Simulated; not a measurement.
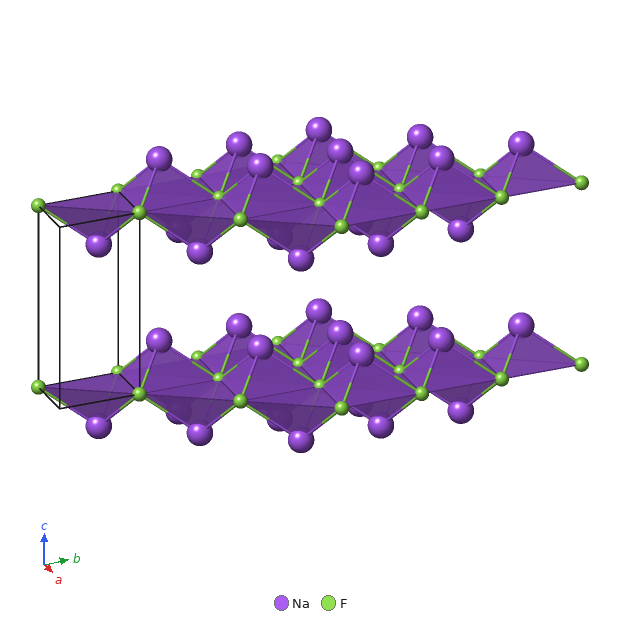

Polyhedra are drawn about Na (bonds: F–Na below 2.7 Å); other atoms are plain spheres.

Na₂F (space group P-3m1, No. 164): the end point of a relaxation with the program, DFT PBEsol, scalar-relativistic, plane waves, PAW; the starting structure was generated, so it need not be a known form of this composition.

Sharing among the drawn polyhedra:

```json
{"site": "Na", "polyhedron": "NaF3 trigonal pyramid", "corner-sharing neighbours": "9", "edge-sharing": "3", "face-sharing": "0", "bond (Å)": "2.37"}
```

They form layers of corner- and edge-sharing trigonal pyramids parallel to (001).

The PBEsol cell relaxation behind this (3 atoms in its input) took 57 s of wall time on one thread (processor not recorded). The program was a development build.
